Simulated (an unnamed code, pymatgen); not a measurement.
# An unknown phase: cell and symmetry from its lines

Radiation: neutrons of λ = 1.909 Å (absorption by B left out). One phase. Its formula is BiB2.

Calculated pattern (pymatgen): kinematic powder neutron diffraction, constant wavelength, bound coherent scattering lengths of natural elements, Lorentz factor 1/(sin² θ cos θ), nuclear scattering alone, isotropic B of 0.95 Å² (Bi) and 2.29 Å² (B). Listed are lines of intensity 0.5 or more between 5° and 150°.

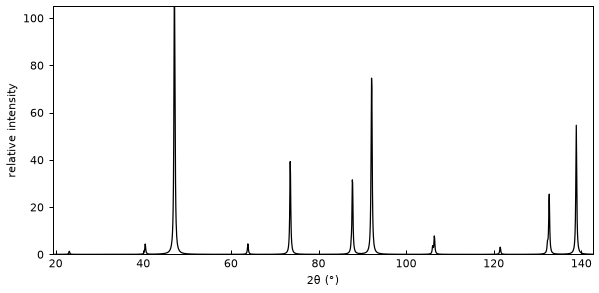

```tsv
2θ (°)	d (Å)	I
23.103	4.7665	1.3
40.444	2.7614	4.4
47.090	2.3894	100.0
47.219	2.3833	31.1
63.880	1.8042	4.4
73.552	1.5943	39.9
87.468	1.3807	1.6
87.751	1.3772	32.9
92.064	1.3262	30.7
92.158	1.3251	55.0
106.058	1.1947	3.1
106.451	1.1916	7.7
121.477	1.0941	3.2
132.274	1.0437	3.6
132.658	1.0422	25.7
138.841	1.0196	54.6
```

Find the lattice, the cell and the symmetry.

The lines index on hexagonal axes, where 1/d² = 4(h² + hk + k²)/(3a²) + l²/c². Least squares over the listed lines gives 4/(3a²) = 0.131139 and 1/c² = 0.044014 Å⁻².

```
 2θ (°)  1/d² obs  hkl  1/d² calc
 23.103   0.04401  001    0.04401
 40.444   0.13114  100    0.13114
 47.090   0.17515  101    0.17515
 47.219   0.17606  002    0.17606
 63.880   0.30719  102    0.30720
 73.552   0.39341  110    0.39342
 87.468   0.52456  200    0.52456
 87.751   0.52727  103    0.52727
 92.064   0.56857  201    0.56857
 92.158   0.56947  112    0.56947
106.058   0.70061  202    0.70061
106.451   0.70422  004    0.70423
121.477   0.83537  104    0.83537
132.274   0.91797  210    0.91798
132.658   0.92069  203    0.92068
138.841   0.96199  211    0.96199
```

Cell: a = 3.1886 Å, c = 4.7665 Å; volume 42.0 Å³.

In the true structure no condition holds for general hkl: the lattice is primitive. The space group sets no further condition on zones or rows. Absences alone leave P3, P-3, P312, P321, P3m1, P31m, P-31m, P-3m1, P6, P-6, P6/m, P622, P6mm, P-6m2, P-62m and P6/mmm; intensities must choose among them.

In the model, 1 formula unit of BiB2 fills the cell, 14.0 Å³ a site, density 9.12 g/cm³.

The structure behind the pattern is BiB2 in P6/mmm (no. 191):

```
site  atom    x    y    z
  1a    Bi    0    0    0
  2d     B  2/3  1/3  1/2
```

A made-up structure: cell and coordinates come from a PBE relaxation of a made-up starting structure.

Run times and hardware (BiB2), all on 4 threads of Arm Neoverse V2, shared host:

| program | run | level | atoms | k-mesh | cutoff | wall time |
| --- | --- | --- | --- | --- | --- | --- |
| pymatgen | neutron powder pattern | – | – | – | – | 1.2 s |
| unnamed code | cell relaxation | PBE | 3 | 8×8×7 | 420 eV | 5.3 s |

[Logs are printed without paths, hosts, clocks, repeated set-up lines and the standing remarks that a program may print on its own settings, such as how far it seeks lower states.]

[A formula made up here can match a known compound.]
